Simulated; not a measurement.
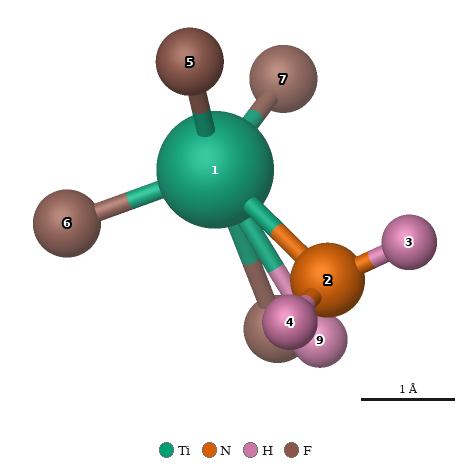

Figure 1. The structure as given in the input (ball-and-stick view, seen at a tilt; atoms are numbered from 1 in the order of the input). Sticks mark near contacts. Bond lengths as drawn: F–H 1.04 Å, F–Ti 1.72 to 2.18 Å, H–N 1.01 Å, H–Ti 2.17 Å and N–Ti 1.99 Å.

Molecular dynamics of TiNH$_{3}$F$_{4}$ (part 1 of 4)

TiNH$_{3}$F$_{4}$, computed with RKS BHLYP/def2-SVP.

It belongs to a series of runs on one base structure; here: dynamics from the highest image of the converged band. Figures and captions count atoms from 1; the log counts them from 0 in places.

The input
```yaml
crystal:
  periodic: [false, false, false]
  atoms:
    - { symbol: Ti, position_ang: [-0.188682, -0.019085, 0.150499] }
    - { symbol: "N", position_ang: [-0.173484, -0.020754, 2.138665] }
    - { symbol: H, position_ang: [0.142703, -0.878286, 2.578242] }
    - { symbol: H, position_ang: [0.317813, 0.750222, 2.577776] }
    - { symbol: F, position_ang: [1.510345, -0.205025, -0.091151] }
    - { symbol: F, position_ang: [-0.454653, 1.504448, -0.607919] }
    - { symbol: F, position_ang: [-0.777417, -1.448712, -0.608924] }
    - { symbol: F, position_ang: [-2.186037, 0.198492, 1.007805] }
    - { symbol: H, position_ang: [-1.557789, 0.129398, 1.831007] }
basis:
  gaussian: { orbitals: def2-SVP }
hamiltonian:
  xc: { name: BHLYP }
md:
  timestep: 0.5
  n_steps: 200
  ensemble: nve
  temperature: 100.0
  initial_velocities: maxwell_boltzmann
  seed: 6236
```

Run on 4 threads of Intel Xeon (Emerald Rapids), 32 GiB of memory available, shared host.

Command:
```bash
dft run input.yaml --threads 4 --pin off --max-ram 5120MiB --backend cpu --events-out ev --progress --plain --runs-dir out
```

Output
```
Engine: dft, x86_64-unknown-linux-gnu
Functional definition: BHLYP
  parameter a = 0.5
  exchange = (1 - a)*b88_x + a*exact_x
  correlation = lyp_c
1278 factors; integrals over basis functions are off by at most 3.3e-4 eV
mean field evaluation 1: about -35497.3819 eV, gradient 8.0e1 eV
mean field evaluation 2: about -35407.9547 eV, gradient 2.6e2 eV
mean field evaluation 4: about -35509.2059 eV, gradient 8.5e0 eV
mean field evaluation 8: about -35509.4503 eV, gradient 5.8e-1 eV
mean field evaluation 16: about -35509.4514 eV, gradient 1.9e-4 eV
mean field -35509.45138269 eV, -1304.9482691431 hartree, gradient 4.1e-5 eV, S^2 0.000000; 0 other end points of the search recorded, 0 dependent functions left out
the calculation of the forces begins
reference -35509.45162427 eV, -1304.9482780210 hartree; 34, 34 occupied and 82, 82 virtual orbitals, 1278 factors
md step     0: t =     0.00 fs  T =   100.0 K  F+E_penalty+E_count = -35509.45138269 eV  E_kin = 0.090482 eV  conserved = -35509.36090069 eV  (31 SCF iters)
these checks for a lower state are left out or cut short: starts, cluster_reference, orbital_swaps, neighbouring_geometries, increment
1278 factors; integrals over basis functions are off by at most 3.4e-4 eV
mean field -35509.44896665 eV, -1304.9481803552 hartree, gradient 2.5e-5 eV, S^2 0.000000; 0 other end points of the search recorded, 0 dependent functions left out
the calculation of the forces begins
reference -35509.44920819 eV, -1304.9481892320 hartree; 34, 34 occupied and 82, 82 virtual orbitals, 1278 factors
md step     1: t =     0.50 fs  T =    97.4 K  F+E_penalty+E_count = -35509.44896665 eV  E_kin = 0.088127 eV  conserved = -35509.36083952 eV  (39 SCF iters)
[... from here on the SCF iterations and repeated set-up lines of each step are left out, up to the last step ...]
md step     2: t =     1.00 fs  T =    90.5 K  F+E_penalty+E_count = -35509.44259968 eV  E_kin = 0.081896 eV  conserved = -35509.36070383 eV  (39 SCF iters)
md step     3: t =     1.50 fs  T =    81.6 K  F+E_penalty+E_count = -35509.43437947 eV  E_kin = 0.073828 eV  conserved = -35509.36055156 eV  (38 SCF iters)
md step     4: t =     2.00 fs  T =    73.2 K  F+E_penalty+E_count = -35509.42668957 eV  E_kin = 0.066252 eV  conserved = -35509.36043718 eV  (38 SCF iters)
md step     5: t =     2.50 fs  T =    67.3 K  F+E_penalty+E_count = -35509.42133239 eV  E_kin = 0.060936 eV  conserved = -35509.36039627 eV  (39 SCF iters)
md step     6: t =     3.00 fs  T =    64.7 K  F+E_penalty+E_count = -35509.41895409 eV  E_kin = 0.058515 eV  conserved = -35509.36043914 eV  (29 SCF iters)
md step     7: t =     3.50 fs  T =    64.5 K  F+E_penalty+E_count = -35509.41888341 eV  E_kin = 0.058335 eV  conserved = -35509.36054824 eV  (29 SCF iters)
md step     8: t =     4.00 fs  T =    64.9 K  F+E_penalty+E_count = -35509.41941930 eV  E_kin = 0.058738 eV  conserved = -35509.36068102 eV  (30 SCF iters)
md step     9: t =     4.50 fs  T =    63.8 K  F+E_penalty+E_count = -35509.41851514 eV  E_kin = 0.057735 eV  conserved = -35509.36077974 eV  (30 SCF iters)
md step    10: t =     5.00 fs  T =    59.6 K  F+E_penalty+E_count = -35509.41468830 eV  E_kin = 0.053897 eV  conserved = -35509.36079144 eV  (29 SCF iters)
md step    11: t =     5.50 fs  T =    52.1 K  F+E_penalty+E_count = -35509.40782667 eV  E_kin = 0.047130 eV  conserved = -35509.36069657 eV  (29 SCF iters)
md step    12: t =     6.00 fs  T =    43.0 K  F+E_penalty+E_count = -35509.39946085 eV  E_kin = 0.038931 eV  conserved = -35509.36052966 eV  (30 SCF iters)
md step    13: t =     6.50 fs  T =    35.2 K  F+E_penalty+E_count = -35509.39220015 eV  E_kin = 0.031827 eV  conserved = -35509.36037287 eV  (29 SCF iters)
md step    14: t =     7.00 fs  T =    31.1 K  F+E_penalty+E_count = -35509.38846605 eV  E_kin = 0.028154 eV  conserved = -35509.36031200 eV  (30 SCF iters)
md step    15: t =     7.50 fs  T =    31.8 K  F+E_penalty+E_count = -35509.38919385 eV  E_kin = 0.028813 eV  conserved = -35509.36038056 eV  (29 SCF iters)
md step    16: t =     8.00 fs  T =    36.2 K  F+E_penalty+E_count = -35509.39332928 eV  E_kin = 0.032793 eV  conserved = -35509.36053659 eV  (29 SCF iters)
md step    17: t =     8.50 fs  T =    41.7 K  F+E_penalty+E_count = -35509.39845945 eV  E_kin = 0.037767 eV  conserved = -35509.36069242 eV  (30 SCF iters)
md step    18: t =     9.00 fs  T =    45.7 K  F+E_penalty+E_count = -35509.40214260 eV  E_kin = 0.041372 eV  conserved = -35509.36077087 eV  (29 SCF iters)
md step    19: t =     9.50 fs  T =    46.8 K  F+E_penalty+E_count = -35509.40310319 eV  E_kin = 0.042359 eV  conserved = -35509.36074416 eV  (34 SCF iters)
md step    20: t =    10.00 fs  T =    45.4 K  F+E_penalty+E_count = -35509.40169148 eV  E_kin = 0.041055 eV  conserved = -35509.36063643 eV  (30 SCF iters)
md step    21: t =    10.50 fs  T =    43.1 K  F+E_penalty+E_count = -35509.39953962 eV  E_kin = 0.039038 eV  conserved = -35509.36050145 eV  (29 SCF iters)
md step    22: t =    11.00 fs  T =    42.4 K  F+E_penalty+E_count = -35509.39873529 eV  E_kin = 0.038339 eV  conserved = -35509.36039605 eV  (29 SCF iters)
md step    23: t =    11.50 fs  T =    44.8 K  F+E_penalty+E_count = -35509.40092433 eV  E_kin = 0.040563 eV  conserved = -35509.36036132 eV  (30 SCF iters)
md step    24: t =    12.00 fs  T =    51.1 K  F+E_penalty+E_count = -35509.40665067 eV  E_kin = 0.046238 eV  conserved = -35509.36041308 eV  (29 SCF iters)
md step    25: t =    12.50 fs  T =    60.3 K  F+E_penalty+E_count = -35509.41509905 eV  E_kin = 0.054560 eV  conserved = -35509.36053900 eV  (30 SCF iters)
md step    26: t =    13.00 fs  T =    70.3 K  F+E_penalty+E_count = -35509.42429485 eV  E_kin = 0.063595 eV  conserved = -35509.36070029 eV  (29 SCF iters)
md step    27: t =    13.50 fs  T =    78.3 K  F+E_penalty+E_count = -35509.43172863 eV  E_kin = 0.070889 eV  conserved = -35509.36083956 eV  (30 SCF iters)
md step    28: t =    14.00 fs  T =    82.2 K  F+E_penalty+E_count = -35509.43526602 eV  E_kin = 0.074368 eV  conserved = -35509.36089788 eV  (38 SCF iters)
md step    29: t =    14.50 fs  T =    80.9 K  F+E_penalty+E_count = -35509.43405820 eV  E_kin = 0.073217 eV  conserved = -35509.36084155 eV  (39 SCF iters)
md step    30: t =    15.00 fs  T =    75.5 K  F+E_penalty+E_count = -35509.42903798 eV  E_kin = 0.068350 eV  conserved = -35509.36068755 eV  (39 SCF iters)
md step    31: t =    15.50 fs  T =    68.7 K  F+E_penalty+E_count = -35509.42262561 eV  E_kin = 0.062118 eV  conserved = -35509.36050742 eV  (29 SCF iters)
md step    32: t =    16.00 fs  T =    63.2 K  F+E_penalty+E_count = -35509.41761190 eV  E_kin = 0.057216 eV  conserved = -35509.36039574 eV  (29 SCF iters)
md step    33: t =    16.50 fs  T =    61.1 K  F+E_penalty+E_count = -35509.41572792 eV  E_kin = 0.055317 eV  conserved = -35509.36041069 eV  (29 SCF iters)
md step    34: t =    17.00 fs  T =    62.1 K  F+E_penalty+E_count = -35509.41676001 eV  E_kin = 0.056223 eV  conserved = -35509.36053699 eV  (29 SCF iters)
md step    35: t =    17.50 fs  T =    64.2 K  F+E_penalty+E_count = -35509.41877684 eV  E_kin = 0.058080 eV  conserved = -35509.36069719 eV  (38 SCF iters)
md step    36: t =    18.00 fs  T =    64.6 K  F+E_penalty+E_count = -35509.41929712 eV  E_kin = 0.058494 eV  conserved = -35509.36080345 eV  (38 SCF iters)
md step    37: t =    18.50 fs  T =    61.7 K  F+E_penalty+E_count = -35509.41663393 eV  E_kin = 0.055827 eV  conserved = -35509.36080684 eV  (39 SCF iters)
md step    38: t =    19.00 fs  T =    55.2 K  F+E_penalty+E_count = -35509.41067340 eV  E_kin = 0.049960 eV  conserved = -35509.36071301 eV  (39 SCF iters)
md step    39: t =    19.50 fs  T =    46.7 K  F+E_penalty+E_count = -35509.40282071 eV  E_kin = 0.042253 eV  conserved = -35509.36056737 eV  (30 SCF iters)
md step    40: t =    20.00 fs  T =    38.6 K  F+E_penalty+E_count = -35509.39531385 eV  E_kin = 0.034885 eV  conserved = -35509.36042883 eV  (34 SCF iters)
md step    41: t =    20.50 fs  T =    33.1 K  F+E_penalty+E_count = -35509.39030294 eV  E_kin = 0.029955 eV  conserved = -35509.36034754 eV  (30 SCF iters)
md step    42: t =    21.00 fs  T =    31.7 K  F+E_penalty+E_count = -35509.38905245 eV  E_kin = 0.028701 eV  conserved = -35509.36035146 eV  (29 SCF iters)
md step    43: t =    21.50 fs  T =    34.3 K  F+E_penalty+E_count = -35509.39149242 eV  E_kin = 0.031052 eV  conserved = -35509.36044042 eV  (30 SCF iters)
md step    44: t =    22.00 fs  T =    39.4 K  F+E_penalty+E_count = -35509.39622319 eV  E_kin = 0.035638 eV  conserved = -35509.36058553 eV  (30 SCF iters)
md step    45: t =    22.50 fs  T =    44.5 K  F+E_penalty+E_count = -35509.40098254 eV  E_kin = 0.040248 eV  conserved = -35509.36073443 eV  (29 SCF iters)
md step    46: t =    23.00 fs  T =    47.1 K  F+E_penalty+E_count = -35509.40347887 eV  E_kin = 0.042653 eV  conserved = -35509.36082557 eV  (29 SCF iters)
md step    47: t =    23.50 fs  T =    45.9 K  F+E_penalty+E_count = -35509.40235028 eV  E_kin = 0.041537 eV  conserved = -35509.36081294 eV  (29 SCF iters)
md step    48: t =    24.00 fs  T =    41.1 K  F+E_penalty+E_count = -35509.39785820 eV  E_kin = 0.037165 eV  conserved = -35509.36069358 eV  (31 SCF iters)
md step    49: t =    24.50 fs  T =    34.7 K  F+E_penalty+E_count = -35509.39189658 eV  E_kin = 0.031375 eV  conserved = -35509.36052153 eV  (29 SCF iters)
md step    50: t =    25.00 fs  T =    29.6 K  F+E_penalty+E_count = -35509.38714095 eV  E_kin = 0.026755 eV  conserved = -35509.36038634 eV  (30 SCF iters)
md step    51: t =    25.50 fs  T =    28.0 K  F+E_penalty+E_count = -35509.38567842 eV  E_kin = 0.025317 eV  conserved = -35509.36036130 eV  (29 SCF iters)
md step    52: t =    26.00 fs  T =    30.3 K  F+E_penalty+E_count = -35509.38789949 eV  E_kin = 0.027444 eV  conserved = -35509.36045563 eV  (29 SCF iters)
md step    53: t =    26.50 fs  T =    35.1 K  F+E_penalty+E_count = -35509.39235599 eV  E_kin = 0.031746 eV  conserved = -35509.36061001 eV  (29 SCF iters)
md step    54: t =    27.00 fs  T =    39.7 K  F+E_penalty+E_count = -35509.39665392 eV  E_kin = 0.035916 eV  conserved = -35509.36073786 eV  (29 SCF iters)
md step    55: t =    27.50 fs  T =    42.0 K  F+E_penalty+E_count = -35509.39877500 eV  E_kin = 0.037998 eV  conserved = -35509.36077704 eV  (39 SCF iters)
md step    56: t =    28.00 fs  T =    41.3 K  F+E_penalty+E_count = -35509.39805147 eV  E_kin = 0.037335 eV  conserved = -35509.36071604 eV  (38 SCF iters)
md step    57: t =    28.50 fs  T =    38.4 K  F+E_penalty+E_count = -35509.39537383 eV  E_kin = 0.034785 eV  conserved = -35509.36058910 eV  (38 SCF iters)
md step    58: t =    29.00 fs  T =    35.6 K  F+E_penalty+E_count = -35509.39268773 eV  E_kin = 0.032235 eV  conserved = -35509.36045252 eV  (38 SCF iters)
md step    59: t =    29.50 fs  T =    35.1 K  F+E_penalty+E_count = -35509.39212061 eV  E_kin = 0.031759 eV  conserved = -35509.36036190 eV  (38 SCF iters)
md step    60: t =    30.00 fs  T =    38.4 K  F+E_penalty+E_count = -35509.39510365 eV  E_kin = 0.034748 eV  conserved = -35509.36035597 eV  (38 SCF iters)
md step    61: t =    30.50 fs  T =    45.7 K  F+E_penalty+E_count = -35509.40175821 eV  E_kin = 0.041311 eV  conserved = -35509.36044706 eV  (33 SCF iters)
md step    62: t =    31.00 fs  T =    55.4 K  F+E_penalty+E_count = -35509.41070533 eV  E_kin = 0.050087 eV  conserved = -35509.36061807 eV  (38 SCF iters)
md step    63: t =    31.50 fs  T =    64.7 K  F+E_penalty+E_count = -35509.41936097 eV  E_kin = 0.058540 eV  conserved = -35509.36082054 eV  (39 SCF iters)
md step    64: t =    32.00 fs  T =    70.4 K  F+E_penalty+E_count = -35509.42470588 eV  E_kin = 0.063720 eV  conserved = -35509.36098622 eV  (38 SCF iters)
md step    65: t =    32.50 fs  T =    70.0 K  F+E_penalty+E_count = -35509.42436731 eV  E_kin = 0.063322 eV  conserved = -35509.36104486 eV  (38 SCF iters)
md step    66: t =    33.00 fs  T =    62.7 K  F+E_penalty+E_count = -35509.41768940 eV  E_kin = 0.056733 eV  conserved = -35509.36095590 eV  (39 SCF iters)
md step    67: t =    33.50 fs  T =    50.4 K  F+E_penalty+E_count = -35509.40630852 eV  E_kin = 0.045571 eV  conserved = -35509.36073799 eV  (39 SCF iters)
md step    68: t =    34.00 fs  T =    36.8 K  F+E_penalty+E_count = -35509.39380757 eV  E_kin = 0.033334 eV  conserved = -35509.36047383 eV  (39 SCF iters)
md step    69: t =    34.50 fs  T =    26.7 K  F+E_penalty+E_count = -35509.38440394 eV  E_kin = 0.024126 eV  conserved = -35509.36027755 eV  (38 SCF iters)
md step    70: t =    35.00 fs  T =    23.2 K  F+E_penalty+E_count = -35509.38119429 eV  E_kin = 0.020959 eV  conserved = -35509.36023570 eV  (30 SCF iters)
md step    71: t =    35.50 fs  T =    27.1 K  F+E_penalty+E_count = -35509.38484193 eV  E_kin = 0.024481 eV  conserved = -35509.36036106 eV  (30 SCF iters)
md step    72: t =    36.00 fs  T =    36.3 K  F+E_penalty+E_count = -35509.39339773 eV  E_kin = 0.032809 eV  conserved = -35509.36058849 eV  (29 SCF iters)
md step    73: t =    36.50 fs  T =    47.0 K  F+E_penalty+E_count = -35509.40330504 eV  E_kin = 0.042491 eV  conserved = -35509.36081393 eV  (38 SCF iters)
md step    74: t =    37.00 fs  T =    55.3 K  F+E_penalty+E_count = -35509.41099861 eV  E_kin = 0.050050 eV  conserved = -35509.36094862 eV  (39 SCF iters)
md step    75: t =    37.50 fs  T =    58.9 K  F+E_penalty+E_count = -35509.41427848 eV  E_kin = 0.053322 eV  conserved = -35509.36095635 eV  (39 SCF iters)
md step    76: t =    38.00 fs  T =    57.5 K  F+E_penalty+E_count = -35509.41288849 eV  E_kin = 0.052030 eV  conserved = -35509.36085829 eV  (38 SCF iters)
md step    77: t =    38.50 fs  T =    52.5 K  F+E_penalty+E_count = -35509.40821421 eV  E_kin = 0.047502 eV  conserved = -35509.36071210 eV  (39 SCF iters)
md step    78: t =    39.00 fs  T =    46.2 K  F+E_penalty+E_count = -35509.40241189 eV  E_kin = 0.041831 eV  conserved = -35509.36058096 eV  (39 SCF iters)
md step    79: t =    39.50 fs  T =    40.8 K  F+E_penalty+E_count = -35509.39742922 eV  E_kin = 0.036918 eV  conserved = -35509.36051084 eV  (33 SCF iters)
md step    80: t =    40.00 fs  T =    37.3 K  F+E_penalty+E_count = -35509.39429424 eV  E_kin = 0.033778 eV  conserved = -35509.36051622 eV  (39 SCF iters)
md step    81: t =    40.50 fs  T =    35.7 K  F+E_penalty+E_count = -35509.39289219 eV  E_kin = 0.032314 eV  conserved = -35509.36057813 eV  (29 SCF iters)
md step    82: t =    41.00 fs  T =    34.9 K  F+E_penalty+E_count = -35509.39226928 eV  E_kin = 0.031618 eV  conserved = -35509.36065093 eV  (29 SCF iters)
md step    83: t =    41.50 fs  T =    33.9 K  F+E_penalty+E_count = -35509.39133985 eV  E_kin = 0.030658 eV  conserved = -35509.36068190 eV  (29 SCF iters)
md step    84: t =    42.00 fs  T =    32.1 K  F+E_penalty+E_count = -35509.38969316 eV  E_kin = 0.029056 eV  conserved = -35509.36063736 eV  (29 SCF iters)
md step    85: t =    42.50 fs  T =    30.4 K  F+E_penalty+E_count = -35509.38808007 eV  E_kin = 0.027551 eV  conserved = -35509.36052894 eV  (30 SCF iters)
md step    86: t =    43.00 fs  T =    30.7 K  F+E_penalty+E_count = -35509.38820343 eV  E_kin = 0.027786 eV  conserved = -35509.36041708 eV  (29 SCF iters)
md step    87: t =    43.50 fs  T =    34.7 K  F+E_penalty+E_count = -35509.39177950 eV  E_kin = 0.031399 eV  conserved = -35509.36038079 eV  (29 SCF iters)
md step    88: t =    44.00 fs  T =    43.0 K  F+E_penalty+E_count = -35509.39934093 eV  E_kin = 0.038874 eV  conserved = -35509.36046664 eV  (28 SCF iters)
md step    89: t =    44.50 fs  T =    54.0 K  F+E_penalty+E_count = -35509.40954126 eV  E_kin = 0.048887 eV  conserved = -35509.36065456 eV  (39 SCF iters)
md step    90: t =    45.00 fs  T =    64.8 K  F+E_penalty+E_count = -35509.41946653 eV  E_kin = 0.058599 eV  conserved = -35509.36086719 eV  (38 SCF iters)
md step    91: t =    45.50 fs  T =    71.6 K  F+E_penalty+E_count = -35509.42581379 eV  E_kin = 0.064799 eV  conserved = -35509.36101465 eV  (38 SCF iters)
md step    92: t =    46.00 fs  T =    72.1 K  F+E_penalty+E_count = -35509.42627958 eV  E_kin = 0.065241 eV  conserved = -35509.36103821 eV  (39 SCF iters)
md step    93: t =    46.50 fs  T =    65.8 K  F+E_penalty+E_count = -35509.42048287 eV  E_kin = 0.059552 eV  conserved = -35509.36093085 eV  (39 SCF iters)
md step    94: t =    47.00 fs  T =    54.6 K  F+E_penalty+E_count = -35509.41009157 eV  E_kin = 0.049359 eV  conserved = -35509.36073211 eV  (39 SCF iters)
md step    95: t =    47.50 fs  T =    41.7 K  F+E_penalty+E_count = -35509.39821332 eV  E_kin = 0.037704 eV  conserved = -35509.36050929 eV  (39 SCF iters)
md step    96: t =    48.00 fs  T =    31.0 K  F+E_penalty+E_count = -35509.38833974 eV  E_kin = 0.028005 eV  conserved = -35509.36033466 eV  (28 SCF iters)
md step    97: t =    48.50 fs  T =    25.4 K  F+E_penalty+E_count = -35509.38320804 eV  E_kin = 0.022944 eV  conserved = -35509.36026364 eV  (29 SCF iters)
md step    98: t =    49.00 fs  T =    26.1 K  F+E_penalty+E_count = -35509.38393203 eV  E_kin = 0.023615 eV  conserved = -35509.36031696 eV  (29 SCF iters)
md step    99: t =    49.50 fs  T =    32.3 K  F+E_penalty+E_count = -35509.38968414 eV  E_kin = 0.029212 eV  conserved = -35509.36047176 eV  (29 SCF iters)
md step   100: t =    50.00 fs  T =    41.3 K  F+E_penalty+E_count = -35509.39806020 eV  E_kin = 0.037393 eV  conserved = -35509.36066692 eV  (34 SCF iters)
md step   101: t =    50.50 fs  T =    50.0 K  F+E_penalty+E_count = -35509.40603512 eV  E_kin = 0.045211 eV  conserved = -35509.36082445 eV  (38 SCF iters)
md step   102: t =    51.00 fs  T =    55.6 K  F+E_penalty+E_count = -35509.41117002 eV  E_kin = 0.050288 eV  conserved = -35509.36088168 eV  (39 SCF iters)
md step   103: t =    51.50 fs  T =    57.2 K  F+E_penalty+E_count = -35509.41256740 eV  E_kin = 0.051744 eV  conserved = -35509.36082311 eV  (38 SCF iters)
md step   104: t =    52.00 fs  T =    55.7 K  F+E_penalty+E_count = -35509.41109823 eV  E_kin = 0.050407 eV  conserved = -35509.36069170 eV  (38 SCF iters)
md step   105: t =    52.50 fs  T =    53.2 K  F+E_penalty+E_count = -35509.40873615 eV  E_kin = 0.048168 eV  conserved = -35509.36056813 eV  (39 SCF iters)
md step   106: t =    53.00 fs  T =    51.7 K  F+E_penalty+E_count = -35509.40733186 eV  E_kin = 0.046809 eV  conserved = -35509.36052300 eV  (38 SCF iters)
```

The BHLYP/def2-SVP dynamics run behind this (9 atoms in its input) needed 3.9 min of wall time on 4 threads of Intel Xeon Platinum 8559C (Emerald Rapids). The machine was shared with other jobs. The program was a development build.
